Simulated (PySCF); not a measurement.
# MgH (SMILES [MgH]): levels of theory compared

Wanted: a comparison of 4 runs (UHF/STO-3G, UHF/3-21G, UB3LYP/6-31G*, USCS-MP2/cc-pVTZ) of MgH. The job is set up through a Python script.

Program for the calculation: PySCF 2.14.0.

1 further run of the same task is left out (set aside as unsound or not needed).

### 1 The structure to begin with

MgH has 2 atoms, charge 0, and is taken as a doublet. As SMILES, `[MgH]`. The Mg1–H2 distance was set to 2.005 Å, away from the relaxed value.

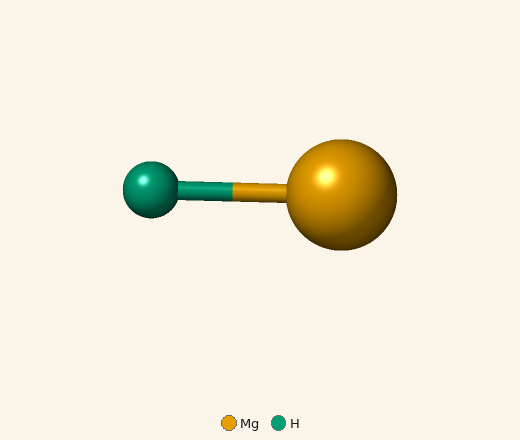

Viewed from a chosen angle; magnesium amber, hydrogen teal.

### 2 The energy at UHF/STO-3G (run 1)

Input file run.py:

```python
from pyscf import gto

mol = gto.Mole()
mol.atom = '''
Mg    -0.965455     0.316974    -0.501428
H      0.742670    -0.243830     0.385720
'''
mol.max_memory = 1860
mol.verbose = 4
mol.basis = 'sto-3g'
mol.spin = 1
mol.build()

mf = mol.UHF()
mf.conv_tol = 1e-10
mf.kernel()
if not mf.converged:
    mf = mf.newton().run(mf.mo_coeff, mf.mo_occ)

etot = mf.e_tot
print(f'total energy: {etot:.8f} hartree')
```

On the command line:

```console
$ OMP_NUM_THREADS=1 python run.py
```

Log:

```text
PySCF version 2.14.0

[INPUT] num. atoms = 2
[INPUT] num. electrons = 13
[INPUT] charge = 0
[INPUT] spin (= nelec alpha-beta = 2S) = 1
[INPUT] symmetry False subgroup None
[INPUT] Mole.unit = angstrom
[INPUT] Symbol           X                Y                Z      unit          X                Y                Z       unit  Magmom
[INPUT]  1 Mg    -0.965455000000   0.316974000000  -0.501428000000 AA   -1.824445535592   0.598994048608  -0.947561591188 Bohr   0.0
[INPUT]  2 H      0.742670000000  -0.243830000000   0.385720000000 AA    1.403442900931  -0.460771920953   0.728905160767 Bohr   0.0

nuclear repulsion = 3.16746109191151
number of shells = 6
number of NR pGTOs = 30
number of NR cGTOs = 10
basis = sto-3g
ecp = {}

******** <class 'pyscf.scf.uhf.UHF'> ********
method = UHF
initial guess = minao
damping factor = 0
level_shift factor = 0
DIIS = <class 'pyscf.scf.diis.CDIIS'>
diis_start_cycle = 1
diis_space = 8
diis_damp = 0
SCF conv_tol = 1e-10
SCF conv_tol_grad = None
SCF max_cycles = 50
direct_scf = True
direct_scf_tol = 1e-13
number electrons alpha = 7  beta = 6
Set gradient conv threshold to 1e-05
init E= -197.230160133692
[... the frontier-level lines of each cycle are left out ...]

cycle= 1 E= -197.514363987847  delta_E= -0.284  |g|= 0.0947  |ddm|= 1.12
cycle= 2 E= -197.530487251009  delta_E= -0.0161  |g|= 0.0419  |ddm|= 0.266
cycle= 3 E= -197.534359620253  delta_E= -0.00387  |g|= 0.0127  |ddm|= 0.152
cycle= 4 E= -197.534723028445  delta_E= -0.000363  |g|= 0.00194  |ddm|= 0.0526
cycle= 5 E= -197.534730823268  delta_E= -7.79e-06  |g|= 0.000533  |ddm|= 0.00723
cycle= 6 E= -197.534731893298  delta_E= -1.07e-06  |g|= 0.000302  |ddm|= 0.0025
cycle= 7 E= -197.534732518298  delta_E= -6.25e-07  |g|= 7.98e-05  |ddm|= 0.00306
cycle= 8 E= -197.534732559624  delta_E= -4.13e-08  |g|= 4.35e-06  |ddm|= 0.000949
cycle= 9 E= -197.534732559693  delta_E= -6.9e-11  |g|= 5.89e-07  |ddm|= 3.24e-05
Extra cycle  E= -197.534732559694  delta_E= -3.41e-13  |g|= 2.11e-07  |ddm|= 9.31e-07
converged SCF energy = -197.534732559694  <S^2> = 0.79421169  2S+1 = 2.0437335
total energy: -197.53473256 hartree
```

Run time: 0.78 s. Hardware: 1 thread of Arm Neoverse V1, shared host; peak memory 0.12 GiB.

### 3 A single-point energy at UHF/3-21G (run 2)

Input file calc.py:

```python
from pyscf import gto

molecule = gto.Mole()
molecule.atom = 'Mg -0.965455 0.316974 -0.501428; H 0.742670 -0.243830 0.385720'
molecule.spin = 1
molecule.max_memory = 1860
molecule.basis = '3-21g'
molecule.verbose = 3
molecule.build()

hf = molecule.UHF()
hf.conv_tol = 1e-10
hf.kernel()
if not hf.converged:
    hf = hf.newton().run(hf.mo_coeff, hf.mo_occ)

e_final = hf.e_tot
print(f'total energy: {e_final:.8f} hartree')
```

On the command line:

```console
$ OMP_NUM_THREADS=1 python calc.py
```

Log:

```text
converged SCF energy = -198.997252343201  <S^2> = 0.78710598  2S+1 = 2.036768
total energy: -198.99725234 hartree
```

It took 0.76 s on 1 thread of Arm Neoverse V1, shared host; peak memory 0.12 GiB.

Run 3 isn't shown in full; the table further down has it.

### 4 A single-point energy at USCS-MP2/cc-pVTZ (run 4)

Input file input.py:

```python
from pyscf import gto, scf, mp

mol = gto.M(
    atom='''
Mg    -1.824446     0.598994    -0.947562
H      1.403443    -0.460772     0.728905
''',
    basis='cc-pvtz',
    verbose=4,
    spin=1,
    max_memory=1860,
    unit='bohr',
)

mf = scf.UHF(mol)
mf.conv_tol = 1e-10
mf.kernel()
if not mf.converged:
    mf = mf.newton().run(mf.mo_coeff, mf.mo_occ)

pt = mp.MP2(mf, frozen=1).run()
e_final = mf.e_tot + 1.2 * pt.e_corr_os + pt.e_corr_ss / 3
print('Final energy', e_final)
```

On the command line:

```console
$ OMP_NUM_THREADS=1 python input.py
```

Log:

```text
PySCF version 2.14.0

[INPUT] num. atoms = 2
[INPUT] num. electrons = 13
[INPUT] charge = 0
[INPUT] spin (= nelec alpha-beta = 2S) = 1
[INPUT] symmetry False subgroup None
[INPUT] Mole.unit = bohr
[INPUT] Symbol           X                Y                Z      unit          X                Y                Z       unit  Magmom
[INPUT]  1 Mg    -0.965455245754   0.316973974278  -0.501428216334 AA   -1.824446000000   0.598994000000  -0.947562000000 Bohr   0.0
[INPUT]  2 H      0.742670052425  -0.243830041830   0.385719914926 AA    1.403443000000  -0.460772000000   0.728905000000 Bohr   0.0

nuclear repulsion = 3.16746059163389
number of shells = 15
number of NR pGTOs = 78
number of NR cGTOs = 48
basis = cc-pvtz
ecp = {}

[... 69 lines left out ...]
converged SCF energy = -200.148084208605  <S^2> = 0.78108048  2S+1 = 2.0308427
[... 1 line left out ...]
******** <class 'pyscf.mp.ump2.UMP2'> ********
nocc = (np.int64(6), np.int64(5)), nmo = (47, 47)
frozen orbitals 1
E(UMP2) = -200.195612560588  E_corr = -0.0475283519836709
E(SCS-UMP2) = -200.19991317362  E_corr = -0.0518289650154907
E_corr(same-spin) = -0.0060058354210551
E_corr(oppo-spin) = -0.0415225165626158
Final energy -200.19991317362025
```

Wall time 1 s (1 thread of Arm Neoverse V1, shared host); peak memory 0.12 GiB.

### 5 Overview of the runs

| run | level | integration grid | frozen core orbitals | energy (Eh) | dipole moment (D) of the reference | HOMO energy (eV) | LUMO energy (eV) | wall time |
| --- | --- | --- | --- | --- | --- | --- | --- | --- |
| 1 | UHF/STO-3G | – | – | -197.534733 | 3.60 | -2.59 | 9.04 | 0.78 s |
| 2 | UHF/3-21G | – | – | -198.997252 | 1.84 | -7.28 | 0.58 | 0.76 s |
| 3 | UB3LYP/6-31G* (spherical functions) | 5 | – | -200.624761 | 1.70 | -4.96 | -2.65 | 2 s |
| 4 | USCS-MP2/cc-pVTZ | – | 1 | -200.199913 | 2.12 | -7.34 | 0.33 | 1 s |

### 6 Outcome

```
                                                         quantity          value
                                              run 4: total energy  -200.19991 Eh
                      run 4: dipole moment (Hartree–Fock density)         2.12 D
run 4: HOMO energy (Hartree–Fock orbitals) (highest over α and β)       -7.34 eV
 run 4: LUMO energy (Hartree–Fock orbitals) (lowest over α and β)        0.33 eV
                run 4: correlation energy (1 core orbital frozen)      -51.8 mEh
                         run 4: ⟨S²⟩ of the reference determinant          0.781
```

**Reading.** Over runs 1, 2, 3 the dipole moment (its size) runs from 1.70 D (UB3LYP/6-31G*) to 3.60 D (UHF/STO-3G). The two ends differ in method and basis. In run 1 the basis is minimal, so the values are rough. All runs together took 4.6 s, the longest 2 s.
